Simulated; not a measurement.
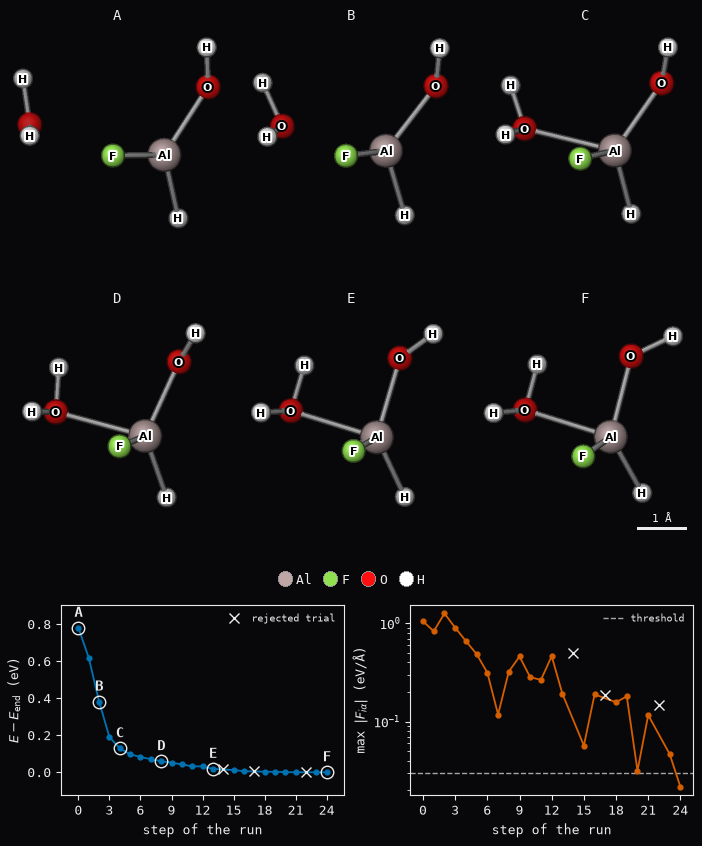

Frames of a relaxation of AlH4O2F, marked on the history of the run. A ball-and-stick model, seen face on.

The run was meant to prepare an end point of a later path (reaction) calculation, from a guessed geometry; whether the relaxed structure still is that end point isn't judged here.

Theory: RKS PBE0-D4/def2-SVP.

Input file:
```yaml
crystal:
  periodic: [false, false, false]
  atoms:
    - { symbol: Al, position_ang: [-0.14167, -0.322177, -0.144553] }
    - { symbol: F, position_ang: [-0.088767, -0.501166, 1.532008] }
    - { symbol: O, position_ang: [1.301647, -0.50565, -1.012495] }
    - { symbol: H, position_ang: [2.17177, -0.684842, -0.655049] }
    - { symbol: H, position_ang: [-1.513519, -0.208481, -0.88576] }
    - { symbol: O, position_ang: [0.036004, 2.288854, 1.242537] }
    - { symbol: H, position_ang: [0.956362, 2.564393, 1.316695] }
    - { symbol: H, position_ang: [-0.048427, 1.58197, 1.923017] }
basis:
  gaussian: { orbitals: def2-SVP }
hamiltonian:
  xc: pbe0
  dispersion: d4
relax:
  f_tol: 0.03
  max_steps: 50
```

Command:
```bash
dft run input.yaml --threads 1 --pin off --max-ram 2048MiB --backend cpu --events-out ev --progress --plain --runs-dir out
```

> What happens along the run?

After 21 accepted moves (24 points after the start) the energy has fallen by 0.781 eV. The largest force component goes from 1 to 0.022 eV/Å. The line search rejected the trial steps at points 14, 17, 22 of the run, counted from 0. The largest moves after the best rigid fit, 0.97 Å, are those of O3 and H7. By element the largest moves are O 0.97 Å, H 0.96 Å, Al 0.45 Å, F 0.44 Å. Near-neighbour distances that change, for instance: Al1–H7 3.417 → 2.264 Å, Al1–O6 2.962 → 1.977 Å, Al1–O3 1.694 → 1.735 Å, O6–H8 0.985 → 0.969 Å. New bonds form, among them: Al1–O6 (2.96 → 1.98 Å). Among the angles between lasting bonds that change: F2–Al1–H5 120.4° → 116.9°, H7–O6–H8 103.5° → 106.9°, F2–Al1–O3 118.1° → 115.8°. Among other motions, groups turn about Al1–O3 by about 110°. Cost: 78 s on 1 thread of Arm Neoverse V1 (shared host), peak memory 0.15 GiB. From step 0 to 2: O6 moves most (0.39 Å), energy −0.399 eV. From step 2 to 4: H7 moves most (0.31 Å), energy −0.253 eV. From step 4 to 8: H7 moves most (0.34 Å), energy −0.070 eV. From step 8 to 13: H7 moves most (0.31 Å), energy −0.042 eV. From step 13 to 24: H4 moves most (0.28 Å), energy −0.019 eV.

| step | E − E(0), eV | largest force component, eV/Å | note |
| --- | --- | --- | --- |
| 0 | 0.0000 | 1.0483 |  |
| 1 | -0.1615 | 0.8312 |  |
| 2 | -0.3986 | 1.2617 |  |
| 3 | -0.5904 | 0.9029 |  |
| 4 | -0.6512 | 0.6600 |  |
| 5 | -0.6829 | 0.4864 |  |
| 6 | -0.6980 | 0.3149 |  |
| 7 | -0.7097 | 0.1182 |  |
| 8 | -0.7208 | 0.3230 |  |
| 9 | -0.7285 | 0.4601 |  |
| 10 | -0.7376 | 0.2825 |  |
| 11 | -0.7484 | 0.2667 |  |
| 12 | -0.7487 | 0.4635 |  |
| 13 | -0.7623 | 0.1917 |  |
| 14 | -0.7610 | 0.5050 | rejected |
| 15 | -0.7680 | 0.0571 |  |
| 16 | -0.7747 | 0.1895 |  |
| 17 | -0.7742 | 0.1882 | rejected |
| 18 | -0.7772 | 0.1577 |  |
| 19 | -0.7779 | 0.1809 |  |
| 20 | -0.7798 | 0.0317 |  |
| 21 | -0.7804 | 0.1166 |  |
| 22 | -0.7799 | 0.1478 | rejected |
| 23 | -0.7807 | 0.0469 |  |
| 24 | -0.7808 | 0.0218 |  |
